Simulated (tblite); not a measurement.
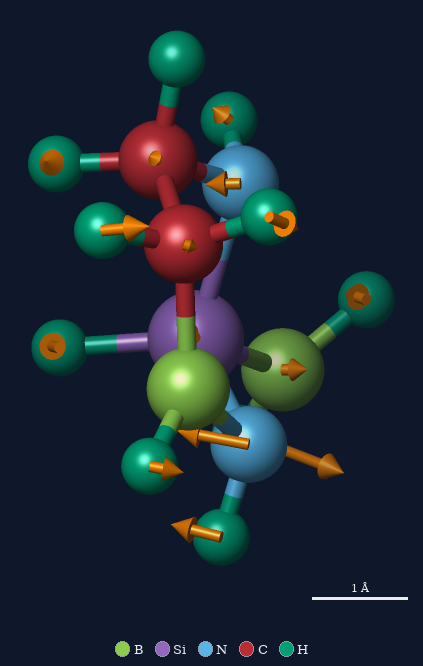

This is a relaxation of C2H10B2N2Si. The starting structure is drawn; orange arrows show the displacements, at their true length. The two geometries are superimposed by the best rigid fit.

The picture is a ball-and-stick view, seen from a free direction.

The calculation used tblite 0.8.0, GFN2-xTB geometry optimisation, gas phase. 

Which element moves most?

Answer. Hydrogen: up to 1.43 Å, against 0.78 Å for nitrogen.

What did the optimiser do to the structure, and how much energy did it gain?

Answer. Over 138 geometry steps the energy falls by 1.186 eV. The atom that moves furthest after the best rigid fit is an H atom (1.43 Å). Largest moves by element: H 1.43 Å, N 0.78 Å, Si 0.29 Å, B 0.29 Å, C 0.15 Å. Some distances before and after: B–N 1.547 → 1.390 Å, N–Si 1.797 → 1.723 Å, H–Si 1.453 → 1.503 Å, N–Si 1.799 → 1.760 Å. Bond angles that change, for instance: Si–N–B 103.5° → 126.9°, Si–N–C 104.9° → 120.7°, Si–N–H 107.8° → 118.6°. Among other motions, torsion angles change about B–Si by about 60°.

The GFN2-xTB geometry optimisation behind this (17 atoms in its input) needed 1.6 s (wall time) on one thread of Arm Neoverse N1, with a peak memory of 0.18 GiB. The host was shared with other jobs.
